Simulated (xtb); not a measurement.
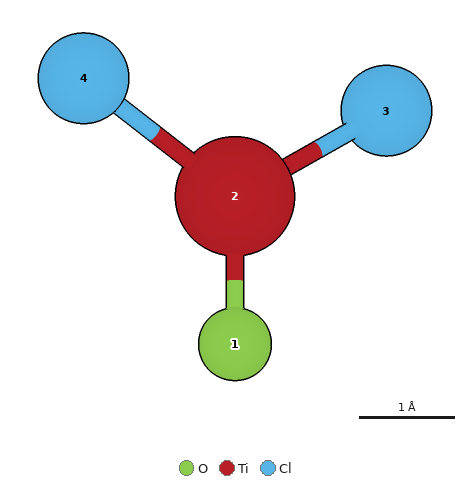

**Figure 1.** The input geometry (ball-and-stick view, seen at a tilt; atoms are numbered from 1 in the order of the input). Sticks mark near contacts. Bond lengths as drawn: Cl–Ti 2.14 Å and O–Ti 1.58 Å.

# TiCl2O: calculation of the molecule and its ions

System: TiCl2O.
Method: GFN1-xTB (xtb 6.7.1).

The geometry was optimised with GFN1-xTB.

Input (mol.coord):
```
$coord
      0.667507959002      2.066132058360      2.451466112432  o
      0.057485468711      0.178012200940      0.211271380733  ti
      1.927331674506     -3.397954339212     -0.036717378601  cl
     -2.652325102218      1.153791182652     -2.626020114564  cl
$end
```

File .CHRG:
```
0
```

File .UHF:
```
0
```

Run as:
```bash
xtb --vipea --gfn 1 --acc 10 --parallel 1 -- mol.coord > mol.out
```

The program's output:
```
* xtb version 6.7.1
   ID    Z sym.   atoms
    1    8 o      1
    2   22 ti     2
    3   17 cl     3, 4

           -------------------------------------------------
          |                Calculation Setup                |
           -------------------------------------------------

          program call               : xtb --vipea --gfn 1 --acc 10 --parallel 1 -- mol.coord
          coordinate file            : mol.coord
          omp threads                :                     1

           -------------------------------------------------
          |                 G F N 1 - x T B                 |
           -------------------------------------------------

      * Hamiltonian:
        H0-scaling (s, p, d)           1.850000    2.250000    2.000000
        zeta-weighting                 0.000000
      * Dispersion:
        s8                             2.400000
        a1                             0.630000
        a2                             5.000000
        s9                             0.000000
      * Repulsion:
        kExp                           1.500000
        rExp                           1.000000
      * Coulomb:
        alpha                          2.000000
        third order                    atomic
        anisotropic                    false
      * Halogen bond correction:
        rad-scale                      1.300000
        damping                        0.440000

          ...................................................
          :                      SETUP                      :
          :.................................................:
          :  # basis functions                  34          :
          :  # atomic orbitals                  31          :
          :  # shells                           11          :
          :  # electrons                        24          :
          :  # halogen bonds                     2          :
          :  max. iterations                   250          :
          :  Hamiltonian                  GFN1-xTB          :
          :  restarted?                      false          :
          :  GBSA solvation                  false          :
          :  PC potential                    false          :
          :  electronic temp.          300.0000000     K    :
          :  accuracy                   10.0000000          :
          :  -> integral cutoff          0.2000000E+02      :
          :  -> integral neglect         0.1000000E-06      :
          :  -> SCF convergence          0.1000000E-04 Eh   :
          :  -> wf. convergence          0.2000000E-03 e    :
          :  Broyden damping             0.4000000          :
          :  net charge                          0          :
          :  unpaired electrons                  0          :
          ...................................................

 iter      E             dE          RMSdq      gap      omega  full diag
   1    -18.0135050 -0.180135E+02  0.424E+01    0.49       0.0  T
   2    -12.7100514  0.530345E+01  0.201E+01    2.48       1.0  T
   3    -12.4642205  0.245831E+00  0.207E+01    5.89       1.0  T
   4    -12.9489682 -0.484748E+00  0.178E+01    6.43       1.0  T
   5    -14.4539911 -0.150502E+01  0.442E+00    1.83       1.0  T
   6    -31.1365047 -0.166825E+02  0.581E+01    0.22       1.0  T
   7    -47.9134478 -0.167769E+02  0.745E+01    0.21       1.0  T
   8    -28.3448649  0.195686E+02  0.373E+01    0.32       1.0  T
   9    -10.2180109  0.181269E+02  0.316E+01    0.50       1.0  T
  10    -13.9858294 -0.376782E+01  0.133E+01    1.06       1.0  T
  11    -14.2081439 -0.222314E+00  0.199E+01    3.96       1.0  T
  12    -14.2106493 -0.250540E-02  0.199E+01    3.94       1.0  T
  13    -12.7311148  0.147953E+01  0.213E+01    4.70       1.0  T
  14    -12.4054959  0.325619E+00  0.191E+01    6.30       1.0  T
  15    -12.2141103  0.191386E+00  0.175E+01    7.33       1.0  T
  16    -11.9804826  0.233628E+00  0.183E+01    7.44       1.0  T
  17    -12.0669217 -0.864391E-01  0.178E+01    7.53       1.0  T
  18    -12.4684062 -0.401485E+00  0.158E+01    7.27       1.0  T
  19    -12.9814077 -0.513001E+00  0.135E+01    6.52       1.0  T
  20    -13.4850339 -0.503626E+00  0.110E+01    5.64       1.0  T
  21    -14.2762489 -0.791215E+00  0.621E+00    4.03       1.0  T
  22    -14.6267056 -0.350457E+00  0.925E-01    2.69       1.0  T
  23    -13.5287387  0.109797E+01  0.152E+01    0.42       1.0  T
  24    -13.0455376  0.483201E+00  0.152E+01    0.33       1.0  T
  25    -13.4634102 -0.417873E+00  0.113E+01    0.72       1.0  T
  26    -14.5485045 -0.108509E+01  0.251E+00    1.90       1.0  T
  27    -13.3729658  0.117554E+01  0.109E+01    5.73       1.0  T
  28    -14.4600810 -0.108712E+01  0.483E+00    3.52       1.0  T
  29    -13.7322474  0.727834E+00  0.942E+00    5.33       1.0  T
  30    -14.5656000 -0.833353E+00  0.306E+00    3.17       1.0  T
  31    -14.5190598  0.465403E-01  0.346E+00    3.40       1.0  T
  32    -14.6255151 -0.106455E+00  0.678E-01    2.70       1.0  T
  33    -14.5588833  0.666318E-01  0.298E+00    1.99       1.0  T
  34    -14.4622458  0.966376E-01  0.453E+00    1.67       1.0  T
  35    -14.5775717 -0.115326E+00  0.223E+00    2.04       1.0  T
  36    -14.6147584 -0.371866E-01  0.134E+00    2.78       1.0  T
  37    -14.5610660  0.536924E-01  0.269E+00    3.16       1.0  T
  38    -14.5915587 -0.304927E-01  0.203E+00    3.02       1.0  T
  39    -14.6233650 -0.318063E-01  0.798E-01    2.73       1.0  T
  40    -14.6284587 -0.509376E-02  0.254E-01    2.49       1.0  T
  41    -14.6258198  0.263889E-02  0.598E-01    2.41       1.0  T
  42    -14.6276378 -0.181794E-02  0.374E-01    2.45       1.0  T
  43    -14.6289524 -0.131461E-02  0.296E-02    2.53       1.7  T
  44    -14.6287282  0.224183E-03  0.163E-01    2.56       1.0  T
  45    -14.6288468 -0.118616E-03  0.111E-01    2.56       1.0  T
  46    -14.6289516 -0.104763E-03  0.182E-02    2.54       2.7  T
  47    -14.6289500  0.155842E-05  0.210E-02    2.53       2.4  T
  48    -14.6289530 -0.296401E-05  0.104E-02    2.53       4.8  T
  49    -14.6289537 -0.699344E-06  0.746E-03    2.53       6.7  T
  50    -14.6289538 -0.164717E-06  0.528E-03    2.53       9.5  T
  51    -14.6289540 -0.132781E-06  0.270E-03    2.53      18.5  T
  52    -14.6289540 -0.634419E-07  0.276E-04    2.53     181.1  T
  53    -14.6289540 -0.405953E-09  0.217E-04    2.53     230.5  T

   *** convergence criteria satisfied after 53 iterations ***

         #    Occupation            Energy/Eh            Energy/eV
      -------------------------------------------------------------
         1        2.0000           -0.9942458             -27.0548
       ...           ...                  ...                  ...
         6        2.0000           -0.5294011             -14.4057
         7        2.0000           -0.5194374             -14.1346
         8        2.0000           -0.5139023             -13.9840
         9        2.0000           -0.5117857             -13.9264
        10        2.0000           -0.5101504             -13.8819
        11        2.0000           -0.5081257             -13.8268
        12        2.0000           -0.5012952             -13.6409 (HOMO)
        13                         -0.4082722             -11.1097 (LUMO)
        14                         -0.3907841             -10.6338
        15                         -0.3622608              -9.8576
        16                         -0.3333162              -9.0700
        17                         -0.3218086              -8.7569
       ...                                ...                  ...
        31                          0.3029548               8.2438
      -------------------------------------------------------------
                  HL-Gap            0.0930230 Eh            2.5313 eV
             Fermi-level           -0.4547837 Eh          -12.3753 eV

 SCC (total)                   0 d,  0 h,  0 min,  0.014 sec
 SCC setup                      ...        0 min,  0.000 sec (  1.257%)
 Dispersion                     ...        0 min,  0.000 sec (  0.223%)
 classical contributions        ...        0 min,  0.000 sec (  0.139%)
 integral evaluation            ...        0 min,  0.002 sec ( 12.179%)
 iterations                     ...        0 min,  0.010 sec ( 69.440%)
 molecular gradient             ...        0 min,  0.002 sec ( 15.943%)
 printout                       ...        0 min,  0.000 sec (  0.752%)

         :::::::::::::::::::::::::::::::::::::::::::::::::::::
         ::                     SUMMARY                     ::
         :::::::::::::::::::::::::::::::::::::::::::::::::::::
         :: total energy             -14.570783544507 Eh    ::
         :: gradient norm              0.000002543464 Eh/a0 ::
         :: HOMO-LUMO gap              2.531285267354 eV    ::
         ::.................................................::
         :: SCC energy               -14.628954035776 Eh    ::
         :: -> electrostatic           0.098909144577 Eh    ::
         :: repulsion energy           0.059733658390 Eh    ::
         :: dispersion energy         -0.001563167121 Eh    ::
         :: halogen bond corr.         0.000000000000 Eh    ::
         :: add. restraining           0.000000000000 Eh    ::
         :: total charge               0.000000000000 e     ::
         :::::::::::::::::::::::::::::::::::::::::::::::::::::

           -------------------------------------------------
          |        vertical delta SCC IP calculation        |
           -------------------------------------------------

 iter      E             dE          RMSdq      gap      omega  full diag
   1    -14.0265837 -0.140266E+02  0.306E+00    2.53       0.0  T
   2    -14.0240368  0.254687E-02  0.232E+00    2.53       1.0  T
   3    -13.8543743  0.169663E+00  0.473E+00    2.57       1.0  T
   4    -14.0216011 -0.167227E+00  0.118E+00    2.70       1.0  T
   5    -14.0088677  0.127335E-01  0.156E+00    2.33       1.0  T
   6    -14.0275330 -0.186654E-01  0.480E-01    2.64       1.0  T
   7    -14.0285382 -0.100514E-02  0.240E-01    2.67       1.0  T
   8    -14.0286725 -0.134366E-03  0.182E-01    2.68       1.0  T
   9    -14.0287576 -0.850766E-04  0.114E-01    2.71       1.0  T
  10    -14.0288378 -0.802460E-04  0.164E-02    2.69       3.1  T
  11    -14.0288381 -0.296330E-06  0.165E-02    2.69       3.0  T
  12    -14.0288397 -0.156198E-05  0.109E-03    2.69      45.8  T
  13    -14.0288397 -0.922964E-08  0.210E-04    2.69     237.8  T
     SCC iter.                  ...        0 min,  0.002 sec
     gradient                   ...        0 min,  0.002 sec
------------------------------------------------------------------------
empirical IP shift (eV):    4.8455
delta SCC IP (eV):   11.4844
------------------------------------------------------------------------
           -------------------------------------------------
          |        vertical delta SCC EA calculation        |
           -------------------------------------------------

 iter      E             dE          RMSdq      gap      omega  full diag
   1    -14.8570665 -0.148571E+02  0.566E+00    0.50       0.0  T
   2    -14.8061168  0.509497E-01  0.520E+00    0.39       1.0  T
   3    -14.8928628 -0.867460E-01  0.351E+00    0.47       1.0  T
   4    -14.9186523 -0.257895E-01  0.747E-01    0.47       1.0  T
   5    -14.9181178  0.534472E-03  0.689E-01    0.45       1.0  T
   6    -14.9208063 -0.268846E-02  0.111E-01    0.45       1.0  T
   7    -14.9208463 -0.400216E-04  0.118E-02    0.46       4.3  T
   8    -14.9208463 -0.338228E-07  0.568E-03    0.45       8.8  T
   9    -14.9208465 -0.131026E-06  0.636E-04    0.45      78.6  T
  10    -14.9208465 -0.219798E-08  0.131E-04    0.45     381.7  T
     SCC iter.                  ...        0 min,  0.002 sec
     gradient                   ...        0 min,  0.003 sec
------------------------------------------------------------------------
empirical EA shift (eV):    4.8455
delta SCC EA (eV):    3.0973
------------------------------------------------------------------------
           -------------------------------------------------
          |                Property Printout                |
           -------------------------------------------------

    * Orbital Energies and Occupations

         #    Occupation            Energy/Eh            Energy/eV
      -------------------------------------------------------------
         1        2.0000           -0.7825451             -21.2941
         2        2.0000           -0.7562595             -20.5789
         3        2.0000           -0.5685419             -15.4708
         4        2.0000           -0.3899600             -10.6114
         5        2.0000           -0.3448625              -9.3842
         6        2.0000           -0.3380962              -9.2001
         7        2.0000           -0.3364618              -9.1556
         8        2.0000           -0.3314785              -9.0200
         9        2.0000           -0.3296250              -8.9696
        10        2.0000           -0.2985502              -8.1240
        11        2.0000           -0.2954321              -8.0391
        12        2.0000           -0.2918443              -7.9415
        13        0.9998           -0.1752497              -4.7688 (HOMO)
        14        0.0002           -0.1585292              -4.3138 (LUMO)
        15                         -0.1306787              -3.5559
        16                         -0.1056836              -2.8758
        17                         -0.0922250              -2.5096
        18                          0.0472559               1.2859
        19                          0.1062964               2.8925
        20                          0.1190390               3.2392
        21                          0.1191055               3.2410
        22                          0.1192413               3.2447
        23                          0.1193130               3.2467
        24                          0.1196147               3.2549
       ...                                ...                  ...
        31                          0.5332063              14.5093
      -------------------------------------------------------------
                  HL-Gap            0.0167204 Eh            0.4550 eV
             Fermi-level           -0.2002182 Eh           -5.4482 eV

  Mulliken/CM5 charges         n(s)   n(p)   n(d)
     1o    -0.62867 -0.93236   1.600  5.029  0.000
     2ti    0.41961  0.92817   0.881  0.865  1.835
     3cl   -0.39547 -0.49791   1.841  5.560 -0.005
     4cl   -0.39547 -0.49791   1.841  5.560 -0.005

Wiberg/Mayer (AO) data.
largest (>0.10) Wiberg bond orders for each atom

 ---------------------------------------------------------------------------
     #   Z sym  total        # sym  WBO       # sym  WBO       # sym  WBO
 ---------------------------------------------------------------------------
     1   8 o    2.229 --     2 ti   2.115
     2  22 ti   3.959 --     1 o    2.115     3 cl   0.922     4 cl   0.922
     3  17 cl   1.032 --     2 ti   0.922
     4  17 cl   1.032 --     2 ti   0.922
 ---------------------------------------------------------------------------

Topologies differ in total number of bonds
Writing topology from bond orders to xtbtopo.mol

 dipole moment from electron density (au)
     X       Y       Z
  -0.2326  -0.7199  -0.8541  total (Debye):    2.900

           -------------------------------------------------
          | TOTAL ENERGY              -14.862675987753 Eh   |
          | GRADIENT NORM               0.024054785187 Eh/α |
          | HOMO-LUMO GAP               0.454986462317 eV   |
           -------------------------------------------------

------------------------------------------------------------------------
------------------------------------------------------------------------
 total:
 *  cpu-time:     0 d,  0 h,  0 min,  0.033 sec
 * ratio c/w:     0.976 speedup
 SCF:
 *  cpu-time:     0 d,  0 h,  0 min,  0.026 sec
 * ratio c/w:     0.986 speedup
```

Standard error:
```
normal termination of xtb
```

Results in brief:

| quantity | value |
| --- | --- |
| outcome | converged |
| electrons treated | 24 |
| total energy | −14.570784 hartree |
| dispersion energy | −0.001563 hartree |
| basis functions | 34 |
| hardware | 1 thread of Intel Xeon @ 2.70GHz, 189 GiB of memory available, shared host |
| peak memory | 0.07 GiB |

Notes:

Settings chosen away from the usual ones: method = gfn1-xtb; task = vipea; x = {"accuracy": 10}; geo = {"prev": "A"}. These settings are looser than, or depart from, a standard set-up, so the numbers are not reference values for this system.
